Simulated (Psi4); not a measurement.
**HF/STO-3G run of C5H6 (cyclopentadiene)**

Aim: the vertical singlet–triplet gap of C5H6 (cyclopentadiene) at HF/STO-3G, from 2 runs. Input form: a Python script.

The results are computed with Psi4 1.11.

### Step 1. The structure to begin with

C5H6 has 11 atoms, charge 0, and is taken as a singlet. As SMILES, `C1=CCC=C1`. The shape is that of a PBE0-D4/def2-TZVP optimisation.

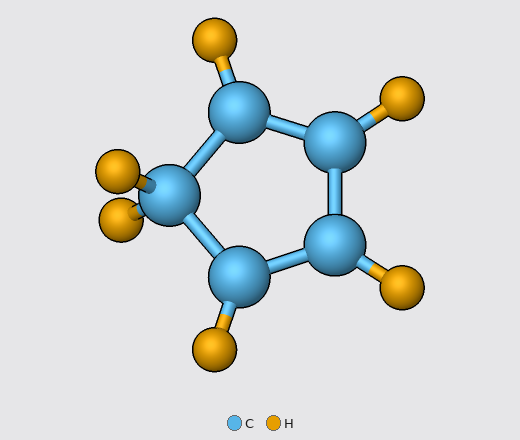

Viewed from a chosen angle; carbon blue, hydrogen amber.

### Step 2. A single-point energy at HF/STO-3G

c5h6.py

```python
import psi4

psi4.set_memory('1600 MB')
psi4.set_num_threads(1)
psi4.core.set_output_file('run.log', False)

mol = psi4.geometry("""
0 1
C     -1.190900     0.435600    -0.253200
C     -0.728000     0.015400     0.934400
C      0.696000    -0.404800     0.781800
C      0.975900    -0.162000    -0.664000
C     -0.129400     0.325400    -1.248800
H     -2.189500     0.800700    -0.455900
H     -1.275300    -0.023600     1.866100
H      0.845500    -1.456900     1.058000
H      1.366100     0.173100     1.432000
H      1.927600    -0.357200    -1.138600
H     -0.232600     0.597500    -2.291400
symmetry c1
no_reorient
no_com
""")

psi4.set_options(dict(puream=True, e_convergence=1e-09, d_convergence=1e-08, scf_type='pk'))

energy_value = psi4.energy("scf/STO-3G")
print(f'scf/STO-3G energy: {energy_value:.10f} Eh')
```

Started as:

```
$ python c5h6.py
```

run.log:

```text
=> Loading Basis Set <=

    Name: STO-3G
    Role: ORBITAL
    Keyword: BASIS

         ---------------------------------------------------------
                                   SCF
                              RHF Reference
                        1 Threads,   1525 MiB Core
         ---------------------------------------------------------

  ==> Geometry <==

    Molecular point group: c1
    Full point group: C1

    Geometry (in Angstrom), charge = 0, multiplicity = 1:

       Center              X                  Y                   Z               Mass
    ------------   -----------------  -----------------  -----------------  -----------------
         C           -1.190900000000     0.435600000000    -0.253200000000    12.000000000000
         C           -0.728000000000     0.015400000000     0.934400000000    12.000000000000
         C            0.696000000000    -0.404800000000     0.781800000000    12.000000000000
         C            0.975900000000    -0.162000000000    -0.664000000000    12.000000000000
         C           -0.129400000000     0.325400000000    -1.248800000000    12.000000000000
         H           -2.189500000000     0.800700000000    -0.455900000000     1.007825032230
         H           -1.275300000000    -0.023600000000     1.866100000000     1.007825032230
         H            0.845500000000    -1.456900000000     1.058000000000     1.007825032230
         H            1.366100000000     0.173100000000     1.432000000000     1.007825032230
         H            1.927600000000    -0.357200000000    -1.138600000000     1.007825032230
         H           -0.232600000000     0.597500000000    -2.291400000000     1.007825032230

  Running in c1 symmetry.

  Rotational constants: A =      0.28198  B =      0.27777  C =      0.14362 [cm^-1]
  Rotational constants: A =   8453.53712  B =   8327.28411  C =   4305.49549 [MHz]
  Nuclear repulsion =  157.413912324004372

  Charge       = 0
  Multiplicity = 1
  Electrons    = 36
  Nalpha       = 18
  Nbeta        = 18

  ==> Algorithm <==

  SCF Algorithm Type is PK.
  DIIS enabled.
  MOM disabled.
  Fractional occupation disabled.
  Guess Type is SAD.
  Energy threshold   = 1.00e-09
  Density threshold  = 1.00e-08
  Integral threshold = 1.00e-12

  ==> Primary Basis <==

  Basis Set: STO-3G
    Blend: STO-3G
    Number of shells: 21
    Number of basis functions: 31
    Number of Cartesian functions: 31
    Spherical Harmonics?: true
    Max angular momentum: 1

  ==> Integral Setup <==

  Using in-core PK algorithm.
   Calculation information:
      Number of atoms:                  11
      Number of AO shells:              21
      Number of primitives:             63
      Number of atomic orbitals:        31
      Number of basis functions:        31

      Integral cutoff                 1.00e-12
      Number of threads:                 1

  Performing in-core PK
  Using 246512 doubles for integral storage.
  We computed 25638 shell quartets total.
  Whereas there are 26796 unique shell quartets.

  ==> DiskJK: Disk-Based J/K Matrices <==

    J tasked:                  Yes
    K tasked:                  Yes
    wK tasked:                  No
    Memory [MiB]:             1144
    Schwarz Cutoff:          1E-12

  Minimum eigenvalue in the overlap matrix is 1.7526054504E-01.
  Reciprocal condition number of the overlap matrix is 6.6321351560E-02.
    Using symmetric orthogonalization.

  ==> Pre-Iterations <==

  SCF Guess: Superposition of Atomic Densities via on-the-fly atomic UHF (no occupation information).

   -------------------------
    Irrep   Nso     Nmo
   -------------------------
     A         31      31
   -------------------------
    Total      31      31
   -------------------------

  ==> Iterations <==

                        Total Energy        Delta E     RMS |[F,P]|

   @RHF iter SAD:  -186.85079378342220   -1.86851e+02   0.00000e+00
   @RHF iter   1:  -190.44290754891830   -3.59211e+00   3.49102e-03 ADIIS/DIIS
   @RHF iter   2:  -190.45280711240392   -9.89956e-03   8.86029e-04 ADIIS/DIIS
   @RHF iter   3:  -190.45360117668176   -7.94064e-04   3.04503e-04 ADIIS/DIIS
   @RHF iter   4:  -190.45370189008963   -1.00713e-04   1.02139e-04 ADIIS/DIIS
   @RHF iter   5:  -190.45371326859723   -1.13785e-05   3.05737e-05 DIIS
   @RHF iter   6:  -190.45371506350466   -1.79491e-06   3.50209e-06 DIIS
   @RHF iter   7:  -190.45371508491462   -2.14100e-08   3.94858e-07 DIIS
   @RHF iter   8:  -190.45371508515731   -2.42693e-10   6.08111e-08 DIIS
   @RHF iter   9:  -190.45371508516251   -5.20117e-12   1.06674e-08 DIIS
   @RHF iter  10:  -190.45371508516257   -5.68434e-14   1.97499e-09 DIIS
  Energy and wave function converged.

  ==> Post-Iterations <==

    Orbital Energies [Eh]
    ---------------------

    Doubly Occupied:

       1A    -11.048405     2A    -11.013665     3A    -11.013540
       4A    -11.010589     5A    -11.010496     6A     -1.096873
       7A     -0.907775     8A     -0.904426     9A     -0.704170
      10A     -0.676582    11A     -0.650796    12A     -0.558594
      13A     -0.503909    14A     -0.469069    15A     -0.454607
      16A     -0.451078    17A     -0.362070    18A     -0.248767

    Virtual:

      19A      0.254702    20A      0.413928    21A      0.613154
      22A      0.629605    23A      0.664716    24A      0.697907
      25A      0.728951    26A      0.736085    27A      0.751951
      28A      0.845772    29A      0.952629    30A      1.021913
      31A      1.136825

    Final Occupation by Irrep:
              A
    DOCC [    18 ]
    NA   [    18 ]
    NB   [    18 ]

  @RHF Final Energy:  -190.45371508516257

   => Energetics <=

    Nuclear Repulsion Energy =            157.4139123240043716
    One-Electron Energy =                -569.5644363415893849
    Two-Electron Energy =                 221.6968089324224138
    Total Energy =                       -190.4537150851625711

Computation Completed

Properties will be evaluated at   0.000000,   0.000000,   0.000000 [a0]

Properties computed using the SCF density matrix

 Multipole Moments:

 ------------------------------------------------------------------------------------
     Multipole            Electronic (a.u.)      Nuclear  (a.u.)        Total (a.u.)
 ------------------------------------------------------------------------------------

 L = 1.  Multiply by 2.5417464519 to convert [e a0] to [Debye]
 Dipole X            :          3.5311383           -3.4328765            0.0982619
 Dipole Y            :         -1.9301399            1.8730965           -0.0570434
 Dipole Z            :          4.3225506           -4.2114436            0.1111069
 Magnitude           :                                                    0.1589154

 ------------------------------------------------------------------------------------

	total time  =          0 seconds =       0.00 minutes
```

On the terminal:

```text
scf/STO-3G energy: -190.4537150852 Eh
```

Wall time 1.1 s (1 thread of Intel Xeon 6975P-C (Granite Rapids), shared host); peak memory 0.18 GiB.

### Step 3. The triplet: energy and gradient at UHF/STO-3G

run.py

```python
import psi4

psi4.set_memory(1600000000)
psi4.set_num_threads(1)
psi4.core.set_output_file('c5h6.out', False)

mol = psi4.geometry("""
0 3
C     -1.190900     0.435600    -0.253200
C     -0.728000     0.015400     0.934400
C      0.696000    -0.404800     0.781800
C      0.975900    -0.162000    -0.664000
C     -0.129400     0.325400    -1.248800
H     -2.189500     0.800700    -0.455900
H     -1.275300    -0.023600     1.866100
H      0.845500    -1.456900     1.058000
H      1.366100     0.173100     1.432000
H      1.927600    -0.357200    -1.138600
H     -0.232600     0.597500    -2.291400
symmetry c1
""")

psi4.set_options({
    'basis': 'STO-3G',
    'reference': 'uhf',
    'puream': True,
    'e_convergence': 1e-09,
    'd_convergence': 1e-08,
    'scf_type': 'pk',
    'maxiter': 200,
})

result, w = psi4.gradient("hf", molecule=mol, return_wfn=True)
psi4.oeprop(w, "MAYER_INDICES", "LOWDIN_CHARGES", "MULLIKEN_CHARGES", title="HF")
print('gradient / Eh bohr^-1')
print(result.np.round(6))
print(f'energy = {w.energy():.10f} Eh')
```

Started as:

```
$ python run.py
```

c5h6.out:

```text
[...]
  Running in c1 symmetry.
[...]
  Nuclear repulsion =  157.413912324004343
[...]
  Multiplicity = 3
[...]
  Nalpha       = 19
  Nbeta        = 17
[...]
    Number of basis functions: 31
[...]
   @UHF iter   1:  -190.31195386425529   -3.46116e+00   4.50518e-03 DIIS/ADIIS
[...]
   @UHF iter  16:  -190.34499382473842    4.32010e-12   4.75401e-09 DIIS
[...]
   @S^2 Observed:                2.022301630E+00
[...]
    Orbital Energies [Eh]
    ---------------------
    Alpha Occupied:
       1A    -11.039317     2A    -11.018236     3A    -11.018142
       4A    -11.015630     5A    -11.015573     6A     -1.125006
       7A     -0.951161     8A     -0.907710     9A     -0.725128
      10A     -0.691619    11A     -0.659316    12A     -0.587931
      13A     -0.516024    14A     -0.479113    15A     -0.457584
      16A     -0.456053    17A     -0.424113    18A     -0.378317
      19A     -0.127774
    Alpha Virtual:
      20A      0.321900    21A      0.603122    22A      0.623649
      23A      0.658698    24A      0.680086    25A      0.725931
[...]
  @UHF Final Energy:  -190.34499382473842
   => Energetics <=
    Nuclear Repulsion Energy =            157.4139123240043432
    One-Electron Energy =                -569.3530329565656984
    Two-Electron Energy =                 221.5941268078229314
    Total Energy =                       -190.3449938247384239
  UHF NO Occupations:
  HONO-2 :   17  A 1.9968690
  HONO-1 :   18  A 1.0000000
[...]
 Multipole Moments:
 ------------------------------------------------------------------------------------
     Multipole            Electronic (a.u.)      Nuclear  (a.u.)        Total (a.u.)
 ------------------------------------------------------------------------------------
 L = 1.  Multiply by 2.5417464519 to convert [e a0] to [Debye]
 Dipole X            :         -0.7697266            0.7609226           -0.0088041
 Dipole Y            :          0.4460333           -0.4410810            0.0049523
 Dipole Z            :         -0.8700760            0.8601215           -0.0099546
 Magnitude           :                                                    0.0141821
[...]
  -Total Gradient:
     Atom            X                  Y                   Z
    ------   -----------------  -----------------  -----------------
       1       -0.034830174402    -0.042152732632     0.232064390023
       2       -0.034688947792     0.040423150628    -0.127732755126
       3       -0.034919593745     0.020042876499    -0.039457057490
       4       -0.120266765844     0.049340145049    -0.047444372131
       5        0.227658696703    -0.069434605065    -0.014076722153
       6       -0.001888454417     0.000294048539     0.001276899028
       7       -0.002133954258     0.000424201684     0.001119836835
       8       -0.001435148292    -0.001470640660    -0.001356772626
       9       -0.000167582300     0.002492155685    -0.000454963469
      10        0.001265162734     0.000072815232    -0.002077136376
      11        0.001406761612    -0.000031414960    -0.001861346514
[...]
  Mulliken Charges: (a.u.)
   Center  Symbol    Alpha    Beta     Spin     Total
       1     C     3.09274  2.97559  0.11715 -0.06833
       2     C     3.54257  2.50682  1.03575 -0.04939
       3     C     2.92332  3.18468 -0.26136 -0.10800
       4     C     3.54257  2.50682  1.03575 -0.04940
       5     C     3.09273  2.97558  0.11716 -0.06831
       6     H     0.46181  0.47655 -0.01474  0.06164
       7     H     0.42837  0.51132 -0.08296  0.06031
       8     H     0.51284  0.43738  0.07546  0.04978
       9     H     0.51287  0.43738  0.07548  0.04975
      10     H     0.42837  0.51132 -0.08296  0.06031
      11     H     0.46182  0.47656 -0.01474  0.06163
[...]
```

On the terminal:

```text
gradient / Eh bohr^-1
[[-3.48300e-02 -4.21530e-02  2.32064e-01]
 [-3.46890e-02  4.04230e-02 -1.27733e-01]
 [-3.49200e-02  2.00430e-02 -3.94570e-02]
 [-1.20267e-01  4.93400e-02 -4.74440e-02]
 [ 2.27659e-01 -6.94350e-02 -1.40770e-02]
 [-1.88800e-03  2.94000e-04  1.27700e-03]
 [-2.13400e-03  4.24000e-04  1.12000e-03]
 [-1.43500e-03 -1.47100e-03 -1.35700e-03]
 [-1.68000e-04  2.49200e-03 -4.55000e-04]
 [ 1.26500e-03  7.30000e-05 -2.07700e-03]
 [ 1.40700e-03 -3.10000e-05 -1.86100e-03]]
energy = -190.3449938247 Eh
```

Wall time 1.3 s (1 thread of Intel Xeon 6975P-C (Granite Rapids), shared host); peak memory 0.18 GiB.

### Step 4. What came out

At HF/STO-3G:

| quantity | value |
| --- | --- |
| singlet: total energy | -190.45372 Eh |
| singlet: dipole moment | 0.40 D |
| singlet: HOMO energy | -6.77 eV |
| singlet: LUMO energy | 6.93 eV |
| singlet: HOMO–LUMO gap | 13.70 eV |
| triplet: total energy | -190.34499 Eh |
| triplet: dipole moment | 0.04 D |
| triplet: HOMO energy (highest over α and β) | -3.48 eV |
| triplet: LUMO energy (lowest over α and β) | 3.83 eV |
| triplet: ⟨S²⟩ | 2.022 |
| triplet: largest force on an atom | 12.260 eV/Å |
| vertical energy of the triplet above the singlet | 2.958 eV |

**Reading.** At this shape the triplet lies 2.96 eV (68 kcal/mol) above the singlet. In a minimal basis such a difference can be off by several eV, whatever the method.
